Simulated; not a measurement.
Single-point calculation, with input and output: MgF$_{2}$

- system: MgF$_{2}$ (Pbcn, 12 atoms in the cell)
- method: DFT, PBEsol, plane waves, PAW, spin-polarised

The structure was made by a generator, so it may or may not be a known phase. Figures and captions count atoms from 1; the log counts them from 0 in places.

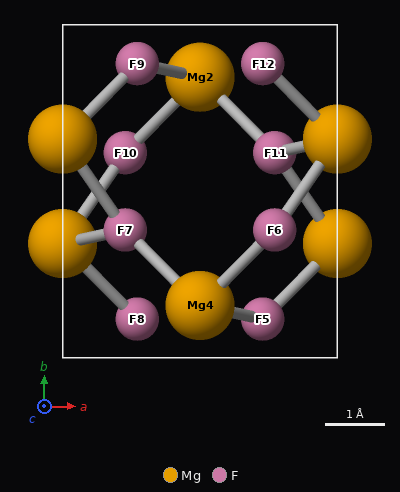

*The input geometry (ball-and-stick view of the cell of the calculation, along the c axis; atoms are numbered from 1 in the order of the input).*

Near neighbours in the crystal (not all of them lie inside the picture): Mg has 6 F at 2.00 to 2.06 Å; F has 3 Mg at 2.00 to 2.06 Å.

The input
```yaml
crystal:
  lattice:
    - [4.6620346725, 0.0, 0.0]
    - [0.0, 5.6440978627, 0.0]
    - [0.0, 0.0, 5.1228935964]
  atoms:
    - { symbol: Mg, position: [0.0, 0.6569795864, 0.75], spin: 2.0 }
    - { symbol: Mg, position: [0.5, 0.8430204136, 0.25], spin: 1.0 }
    - { symbol: Mg, position: [0.0, 0.3430204136, 0.25], spin: 2.0 }
    - { symbol: Mg, position: [0.5, 0.1569795864, 0.75], spin: 2.0 }
    - { symbol: F, position: [0.7281942549, 0.1161010298, 0.4176351204], spin: 1.0 }
    - { symbol: F, position: [0.7718057451, 0.3838989702, 0.9176351204], spin: 1.0 }
    - { symbol: F, position: [0.2281942549, 0.3838989702, 0.5823648796], spin: 3.0 }
    - { symbol: F, position: [0.2718057451, 0.1161010298, 0.0823648796], spin: 3.0 }
    - { symbol: F, position: [0.2718057451, 0.8838989702, 0.5823648796], spin: 3.0 }
    - { symbol: F, position: [0.2281942549, 0.6161010298, 0.0823648796], spin: 1.0 }
    - { symbol: F, position: [0.7718057451, 0.6161010298, 0.4176351204], spin: 2.0 }
    - { symbol: F, position: [0.7281942549, 0.8838989702, 0.9176351204], spin: 1.0 }
kpoints:
  mp_grid: { grid: [6, 4, 6] }
hamiltonian:
  xc: pbesol
scf:
  occupations: { method: gaussian, width: 0.02 }
output:
  forces: true
  eigenvalues: true
  stress: true
magnetization:
  spin_polarized: true
accuracy: medium
```

Hardware: 1 thread of Arm Neoverse V1, 24 GiB of memory available, shared host.

Command:
```bash
dft run input.yaml --threads 1 --pin off --max-ram 2560MiB --backend cpu --events-out ev --progress --plain --runs-dir out
```

The program's output
```
Engine: dft, aarch64-unknown-linux-gnu
Pseudopotentials: kind: paw
Pseudopotential: Mg, paw, valence charge 10, recommended cutoff 420 eV (normal), Mg.paw
Pseudopotential: F, paw, valence charge 7, recommended cutoff 420 eV (normal), F.paw
Functional definition: PBEsol
  exchange = pbesol_x
  correlation = pbesol_c
Crystal: 12 atoms, lattice volume = 134.799 Å³
Basis set: ecut = 420 eV, 2649 PW (Γ), exchange–correlation on 64×80×72 points (8 copies of the dense FFT grid, shifted against one another)
Bands: 71, of which v1, the nominal top of the filled ones, is band 48 counted from 1 (47 counted from 0)
Symmetry: 1 space group operations
Space group: P1 (ITA 1), of the structure as read, at distance tolerance 5.1e-5 Å
Magnetic group: BNS 1.1 (UNI 1), of the structure as read, at distance tolerance 5.1e-5 Å
k-points: 76 of 144 (time reversal used)
Non-local potential: Mg, projectors of the file, l = 0: 3, l = 1: 2, l = 2: 1
Non-local potential: F, projectors of the file, l = 0: 2, l = 1: 2, l = 2: 1
PAW form: soft (Blöchl's): semilocal exchange-correlation on the pseudo side does not see the compensation charge
PAW frozen core: Mg, regenerated for the run's functional, and the local potential with it (the file was generated under x = pbe(κ = 0.804, μ = 0.2195149727645171), c = pbe(β = 0.06672455060314922))
PAW frozen core: F, regenerated for the run's functional, and the local potential with it (the file was generated under x = pbe(κ = 0.804, μ = 0.2195149727645171), c = pbe(β = 0.06672455060314922))
PAW one-centre angular grid: Mg, 110 points (default); XC on 64 Gauss nodes
PAW one-centre angular grid: F, 110 points (default); XC on 64 Gauss nodes
Initial density: superposition of atomic densities (chi_scale 0.1, normalization cell, long waves kept (reshape's long-wave potential 0.01 eV rms))
Starting moments: Σ|m| = 22 μB on 12 of 12 sites
Initial wavefunctions: pseudopotential atomic-orbital guess
Functional: x = pbesol(κ = 0.804, μ = 0.12345679012345678), c = pbesol(β = 0.046)
SCF iter   1: F=—  HF=-14057.518766 eV  |F-HF|=—  |Δ(HF+E_count)|=         —  Δρ=2.44e-1 (↑2.35e-1 ↓2.44e-1)  dr2=1.31e1  dr2_m=6.66e1  M=0.000 μB ∫|m|=2.393 μB  β_m=0.30  ethr=3.10e-3  ⟨swp⟩=8.0  Hψ=48840  notcnv=0  defer=30
preconditioner: auto → Resta (q_TF=auto, 2.578 Å⁻¹)  ε∞=2.6  [insulator: Δε(μ)=2.357 eV  Ē_g=19.945 eV  σ=0.020 eV  W_gap=1.00  n_scr=34 (ndim 8)  ℏωp=25.6 eV  f_vac=0.013  D(μ)=0.00/eV (n_scr^D=0)  ε∞_Penn≈2.6]
spin=Collinear: Resta preconditioning applied to the charge; magnetization (m = ρ↑ − ρ↓) channel mixes plain (no charge-response kernel on spin).
SCF iter   2: F=—  HF=-14063.863411 eV  |F-HF|=—  |Δ(HF+E_count)|=    6.34e0  Δρ=1.83e-1 (↑1.58e-1 ↓1.83e-1)  dr2=4.61e0  dr2_m=3.46e1  M=0.000 μB ∫|m|=1.779 μB  β_m=0.30  ethr=3.10e-3  ⟨swp⟩=2.4  Hψ=20299  notcnv=0  defer=1279
SCF iter   3: F=—  HF=-14067.175244 eV  |F-HF|=—  |Δ(HF+E_count)|=    3.31e0  Δρ=1.31e-1 (↑1.11e-1 ↓1.31e-1)  dr2=1.04e0  dr2_m=1.80e1  M=0.000 μB ∫|m|=1.330 μB  β_m=0.30  ethr=3.10e-3  ⟨swp⟩=4.5  Hψ=21595  notcnv=0  defer=1346
SCF iter   4: F=—  HF=-14069.246370 eV  |F-HF|=—  |Δ(HF+E_count)|=    2.07e0  Δρ=8.78e-2 (↑8.78e-2 ↓8.67e-2)  dr2=5.29e-2  dr2_m=9.39e0  M=0.000 μB ∫|m|=1.019 μB  β_m=0.30  ethr=1.08e-3  ⟨swp⟩=3.1  Hψ=21852  notcnv=0  defer=1288
SCF iter   5: F=—  HF=-14070.393257 eV  |F-HF|=—  |Δ(HF+E_count)|=    1.15e0  Δρ=6.41e-2 (↑6.41e-2 ↓6.22e-2)  dr2=1.44e-2  dr2_m=4.92e0  M=0.000 μB ∫|m|=0.787 μB  β_m=0.30  ethr=5.51e-5  ⟨swp⟩=2.5  Hψ=19997  notcnv=0  defer=1288
SCF iter   6: F=—  HF=-14070.994680 eV  |F-HF|=—  |Δ(HF+E_count)|=   6.01e-1  Δρ=4.60e-2 (↑4.60e-2 ↓4.56e-2)  dr2=9.11e-4  dr2_m=2.59e0  M=0.000 μB ∫|m|=0.610 μB  β_m=0.30  ethr=1.50e-5  ⟨swp⟩=2.4  Hψ=19169  notcnv=0  defer=1288
SCF iter   7: F=—  HF=-14071.305604 eV  |F-HF|=—  |Δ(HF+E_count)|=   3.11e-1  Δρ=3.34e-2 (↑3.32e-2 ↓3.34e-2)  dr2=3.45e-4  dr2_m=1.37e0  M=0.000 μB ∫|m|=0.473 μB  β_m=0.30  ethr=9.48e-7  ⟨swp⟩=2.6  Hψ=20518  notcnv=0  defer=1292
Mixer restart at iter 7: flushing history
spin-set hold released at iteration 7 (site moments contracting): the magnetisation degrees of freedom join the quasi-Newton model from the next iteration; the mixer history was flushed
SCF iter   8: F=—  HF=-14071.468083 eV  |F-HF|=—  |Δ(HF+E_count)|=   1.62e-1  Δρ=2.44e-2 (↑2.43e-2 ↓2.44e-2)  dr2=2.36e-4  dr2_m=7.31e-1  M=0.000 μB ∫|m|=0.367 μB  β_m=0.65  ethr=3.60e-7  ⟨swp⟩=3.2  Hψ=22049  notcnv=0  defer=1296
SCF iter   9: F=—  HF=-14071.654364 eV  |F-HF|=—  |Δ(HF+E_count)|=   1.86e-1  Δρ=1.44e-3 (↑1.44e-3 ↓1.19e-3)  dr2=5.74e-5  dr2_m=2.13e-3  M=0.000 μB ∫|m|=0.045 μB  β_m=0.82  ethr=2.46e-7  ⟨swp⟩=3.0  Hψ=25959  notcnv=0  defer=1296
SCF iter  10: F=—  HF=-14071.655736 eV  |F-HF|=—  |Δ(HF+E_count)|=   1.37e-3  Δρ=5.60e-4 (↑3.14e-4 ↓5.60e-4)  dr2=5.79e-5  dr2_m=2.31e-4  M=0.000 μB ∫|m|=0.014 μB  β_m=0.91  ethr=5.98e-8  ⟨swp⟩=2.7  Hψ=19741  notcnv=0  defer=1296
SCF iter  11: F=—  HF=-14071.655915 eV  |F-HF|=—  |Δ(HF+E_count)|=   1.79e-4  Δρ=2.72e-4 (↑2.72e-4 ↓2.28e-4)  dr2=1.78e-4  dr2_m=8.00e-7  M=0.000 μB ∫|m|=0.001 μB  β_m=0.69  ethr=5.98e-8  ⟨swp⟩=2.0  Hψ=14383  notcnv=0  defer=1296
SCF iter  12: F=—  HF=-14071.655861 eV  |F-HF|=—  |Δ(HF+E_count)|=   5.44e-5  Δρ=8.94e-6 (↑8.94e-6 ↓7.15e-6)  dr2=9.67e-8  dr2_m=4.92e-8  M=0.000 μB ∫|m|=0.000 μB  β_m=0.83  ethr=5.98e-8  ⟨swp⟩=2.0  Hψ=14359  notcnv=0  defer=1296
SCF iter  13: F=—  HF=-14071.647720 eV  |F-HF|=—  |Δ(HF+E_count)|=   8.14e-3  Δρ=8.66e-6 (↑6.41e-6 ↓8.66e-6)  dr2=1.32e-7  dr2_m=6.92e-9  M=0.000 μB ∫|m|=0.000 μB  β_m=0.69  ethr=1.01e-10  ⟨swp⟩=11.3  Hψ=56023  notcnv=0
SCF iter  14: F=—  HF=-14071.647720 eV  |F-HF|=—  |Δ(HF+E_count)|=   1.21e-8  Δρ=3.31e-6 (↑1.19e-6 ↓3.31e-6)  dr2=7.00e-9  dr2_m=2.00e-9  M=0.000 μB ∫|m|=0.000 μB  β_m=0.85  ethr=1.01e-10  ⟨swp⟩=2.0  Hψ=31099  notcnv=0
SCF iter  15: F=-14071.647720 eV  HF=-14071.647720 eV  |F-HF|=8.19e-11  |Δ(HF+E_count)|=   1.18e-8  Δρ=5.54e-7 (↑4.92e-7 ↓5.54e-7)  dr2=9.66e-10  dr2_m=1.71e-11  M=0.000 μB ∫|m|=0.000 μB  ethr=7.30e-12  ⟨swp⟩=3.0  Hψ=21712  notcnv=0
SCF 1 converged in 15 iterations: F = -14071.647720 eV  dr2 = 9.66e-10
  greatest PAW one-centre occupation: 1.000 electrons in one spin orbital (limit 2), on the Mg atom at site 0 (counted from 0), in its partial waves of l = 0
```

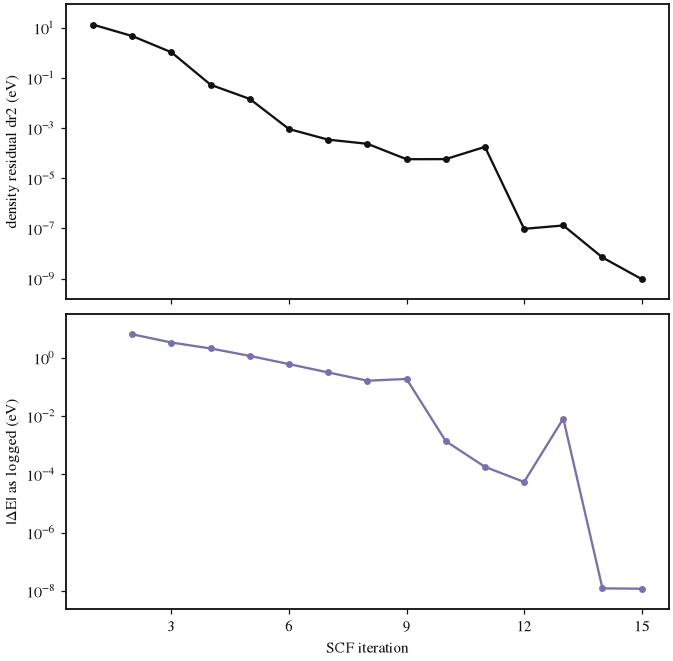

*Convergence of the self-consistent field: density residual dr2 and size of the energy change against the SCF iteration.*

The residual comes down, with one marked jump up, by a factor of about 3, at step 11.

```
WARN: the starting moments were not kept: the SCF closed with an absolute magnetisation of 3.1e-6 μB, where they sum to 22 μB in size (12 sites). That is at most 0.1 of that sum. Measured as dr2_m measures the in/out step, that magnetisation stands 1.0e-12 eV from none, at or under the dr2_threshold of 1.0e-7 eV: it is no larger than a step whose dr2_m would equal this threshold. The system may hold no moment; this SCF shows only that its start led to no more than that. To try another start: raise the starting moments (crystal.atoms[].spin, magnetization.per_species, magnetization.initial_magnetization, or on a non-collinear deck that types none of these the spinor_matrix: blocks that start its atoms; where the total moment is fixed, keep their sum and leave initial_magnetization as it is; typed ones take the place of any that the run laid by itself, positive ones on a crystal's lanthanoids without a Hubbard term where scf.initial_density.shell_occupations: [] is typed) or, if the notice of its spin-set hold's release reads "site moments contracting" or "site moments show no strong build", lengthen the hold (scf.mixing.spin_hold: { on: { confirm: 4 } }). Each may lead to a state that holds a moment. A second SCF, from the converged charge density, with the starting moments and any scf.initial_density.shell_occupations laid on it anew, would have followed, and was not run: the deck does not ask for one (magnetization.retry_lost_moments is false, the default). To let it run, set magnetization.retry_lost_moments: true and run the deck again, where that key's refused combinations let it; where memory then withholds it, that run's warning says so.
SCF converged after 15 iterations
Magnetization: 0.0000 μB (48.0000 up, 48.0000 down)
Absolute magnetization: 0.0000 μB (∫|ρ↑−ρ↓|, with the PAW one-centre terms)
Spin contamination: 0.0000 ħ² per cell (⟨S²⟩ above its minimum at these occupations)
Per-site moments (μB) at R_I (Å): [(-2.1688362279904306e-8, 0.8233014220222931), (-1.6453028901160028e-8, 0.8233014220222932), (-2.2139285774552668e-8, 0.8233014220222932), (-2.2176185812076727e-8, 0.8233014220222932), (1.2359293268803968e-7, 0.8233014220222932), (1.1287170386476135e-7, 0.8233014220222933), (2.0163743477026292e-7, 0.8233014220222932), (1.7286539259869194e-7, 0.8233014220222932), (1.8698662243520297e-7, 0.8233014220222931), (1.433088170305661e-7, 0.8233014220222932), (1.3643289813133374e-7, 0.8233014220222932), (1.001839261004964e-7, 0.8233014220222933)]
Free energy (F): -14071.647720 eV
Harris-Foulkes:  -14071.647720 eV  (|F-HF|=8.19e-11)
Internal energy: -14071.647720 eV  (E = F + TS)
E sigma→0 (E₀):  -14071.647720 eV
Fermi energy:    5.311509 eV
--- Per-component energies (eV) ---
  E_band       = -1663.446790
  E_kinetic    = 1964.128341
  E_local      = -10656.790848  (includes V_loc(G=0)·N_el)
  E_nonlocal   = 972.878210
  E_hartree    = 3828.677613
  E_xc         = -748.137333
  E_vxc        = -965.875929  (∫ρ·V_xc dr)
  E_paw        = -2675.768320  (= ΣΔE_a)
  E_vpaw       = -635.156440  (= ΣTr[D̂ρ^β])
  E_aug_tail   = 0.016428  (compensation charges beyond the density's cutoff)
  E_ewald      = -6757.226801
  E_core_change = 0.574990  (= ΣΔE_core)
  E_smearing   = -0.000000  (= −TS)
  E_closure    = 0.000000  (closes the sum)
  Σ components = -14071.647720   (vs F -14071.647720, Δ=0.00e0)
--- Forces (eV/Å), atoms counted from 1 ---
  atom   1  Mg     0.00000096    -0.02430173     0.00000168
  atom   2  Mg    -0.00000052     0.02430483    -0.00000063
  atom   3  Mg    -0.00000106     0.02430157     0.00000074
  atom   4  Mg     0.00000033    -0.02430181    -0.00000159
  atom   5  F     -0.05102774    -0.00919347     0.00418746
  atom   6  F      0.05102590     0.00919302     0.00418855
  atom   7  F     -0.05102444     0.00919247    -0.00418818
  atom   8  F      0.05102515    -0.00919476    -0.00418695
  atom   9  F      0.05102563     0.00919331    -0.00418882
  atom  10  F     -0.05102770    -0.00919220    -0.00418925
  atom  11  F      0.05102623    -0.00919325     0.00418868
  atom  12  F     -0.05102589     0.00919300     0.00418906
  max |Σ_I F_I| component: 3.16e-6 eV/Å
--- Stress (GPa, compression-positive) ---
       -3.245228      -0.000007      -0.000000
       -0.000007      -3.353788      -0.000000
       -0.000000      -0.000000      -3.386895
  P = ⅓ Tr σ = -3.3286 GPa (-33.286 kbar)
--- Band table (eV; the first three rows and the last of 152) ---
  k-point 0 ↑: bands = ["-68.5583", "-68.5575", "-68.5562", "-68.5562", "-35.5314", "-35.5251", "-35.5210", "-35.5186", "-35.5161", "-35.5142", "-35.5096", "-35.5061", "-35.5039", "-35.5035", "-35.4999", "-35.4986", "-18.4149", "-17.8052", "-17.7740", "-17.6674", "-17.6621", "-17.6093", "-17.5740", "-17.5274", "-1.6138", "-1.1569", "-0.8368", "-0.8264", "-0.6020", "-0.3117", "-0.2591", "-0.2169", "0.2303", "0.3314", "0.4191", "0.4796", "0.6104", "0.8056", "0.8452", "0.9951", "0.9959", "1.1042", "1.3736", "1.3912", "1.6924", "1.8286", "1.8320", "1.8898", "8.7332", "13.8625", "13.9357", "13.9440", "14.2171", "15.0299", "16.2705", "16.3269", "16.5798", "16.6147", "17.0220", "17.1213", "17.1744", "17.4332", "17.7706", "19.0953", "19.3847", "19.3880", "19.5633", "19.8456", "20.0827", "20.8011", "20.8765"]
  k-point 1 ↑: bands = ["-68.5581", "-68.5574", "-68.5563", "-68.5563", "-35.5297", "-35.5266", "-35.5247", "-35.5178", "-35.5143", "-35.5123", "-35.5084", "-35.5062", "-35.5048", "-35.5033", "-35.5000", "-35.5000", "-18.3788", "-17.8365", "-17.7933", "-17.6692", "-17.6536", "-17.5953", "-17.5780", "-17.5330", "-1.6003", "-1.1327", "-1.0192", "-0.5842", "-0.5255", "-0.4189", "-0.2871", "-0.1634", "0.0950", "0.2891", "0.5443", "0.5829", "0.6610", "0.7781", "0.8215", "0.8819", "0.9066", "1.2726", "1.3384", "1.3744", "1.6653", "1.7826", "1.8159", "1.8801", "9.0338", "13.3095", "13.9588", "13.9775", "14.0975", "15.9180", "15.9949", "16.0621", "16.5330", "16.7212", "16.9347", "17.0636", "17.1522", "17.1942", "17.6923", "19.2745", "19.5065", "19.5123", "19.5130", "19.6701", "19.9463", "20.8349", "21.4880"]
  k-point 2 ↑: bands = ["-68.5577", "-68.5572", "-68.5567", "-68.5565", "-35.5291", "-35.5285", "-35.5254", "-35.5170", "-35.5139", "-35.5082", "-35.5076", "-35.5067", "-35.5061", "-35.5031", "-35.5025", "-35.5004", "-18.2779", "-17.9731", "-17.7611", "-17.6841", "-17.6315", "-17.5896", "-17.5793", "-17.5479", "-1.5690", "-1.3709", "-0.6325", "-0.5273", "-0.5146", "-0.3311", "-0.2272", "-0.2064", "-0.0470", "0.2247", "0.5146", "0.5812", "0.6664", "0.6779", "0.7719", "0.8749", "0.9796", "1.0593", "1.4090", "1.5856", "1.5924", "1.7455", "1.7849", "1.8444", "9.8229", "12.0912", "14.0344", "14.0691", "14.7350", "15.4781", "15.6031", "16.3808", "16.5126", "16.7521", "16.8125", "17.0513", "17.0911", "17.3098", "17.4896", "19.1299", "19.1513", "19.6605", "19.7433", "19.9583", "20.1130", "20.5071", "21.9619"]
  k-point 75 ↓: bands = ["-68.5570", "-68.5570", "-68.5570", "-68.5570", "-35.5270", "-35.5270", "-35.5270", "-35.5270", "-35.5073", "-35.5073", "-35.5073", "-35.5073", "-35.5029", "-35.5029", "-35.5029", "-35.5029", "-17.8454", "-17.8454", "-17.8454", "-17.8454", "-17.6739", "-17.6739", "-17.6739", "-17.6739", "-1.0748", "-1.0748", "-1.0748", "-1.0748", "-0.3241", "-0.3241", "-0.3241", "-0.3241", "0.4499", "0.4499", "0.4499", "0.4499", "0.8831", "0.8831", "0.8831", "0.8831", "1.1213", "1.1213", "1.1213", "1.1213", "1.5859", "1.5859", "1.5859", "1.5859", "13.4926", "13.4926", "13.4926", "13.4926", "13.7461", "13.7461", "13.7461", "13.7461", "18.2198", "18.2198", "18.2198", "18.2198", "18.4869", "18.4869", "18.4869", "18.4869", "19.4741", "19.4742", "19.4742", "19.4742", "19.9726", "19.9726", "19.9726"]
```

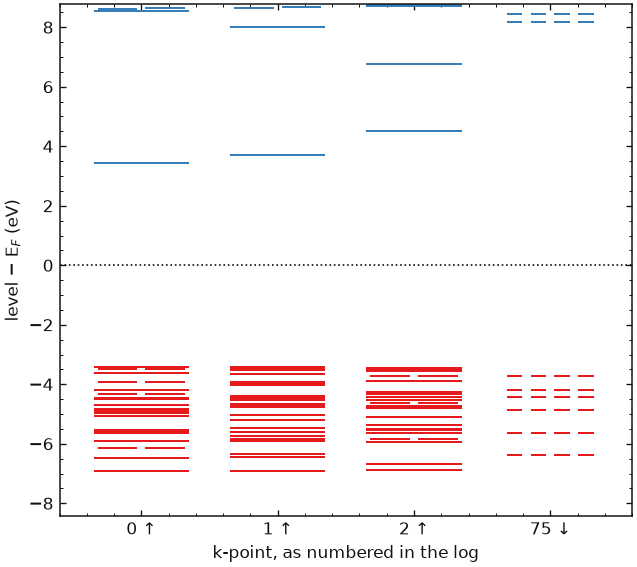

*Kohn–Sham levels near the Fermi level (dotted) at the few k-points that the log prints; levels within 0.02 eV of each other stand side by side.*

Among these points the highest filled and lowest empty levels are 6.84 eV apart, which is the gap on the mesh.

Key numbers

- outcome: converged
- space group (tolerance 0.01 Å): Pbcn (60)
- electrons treated: 96
- free energy: −14071.6477 eV
- Fermi energy: 5.312 eV
- gap on the k-point mesh: 6.84 eV
- net moment of the cell: 0.00 μB
- integrated absolute moment: 0.00 μB
- pressure: −3.33 GPa
- largest force (length of the vector): 0.052 eV/Å
- wall time: 4.6 min
- peak memory: 1 GiB

Settings chosen away from the usual ones: hamiltonian.xc set to pbesol (from pbe); magnetization set to {"spin_polarized": true}; accuracy set to medium; basis.ecutwfc removed. Warnings of the run: some starting moments were not kept.
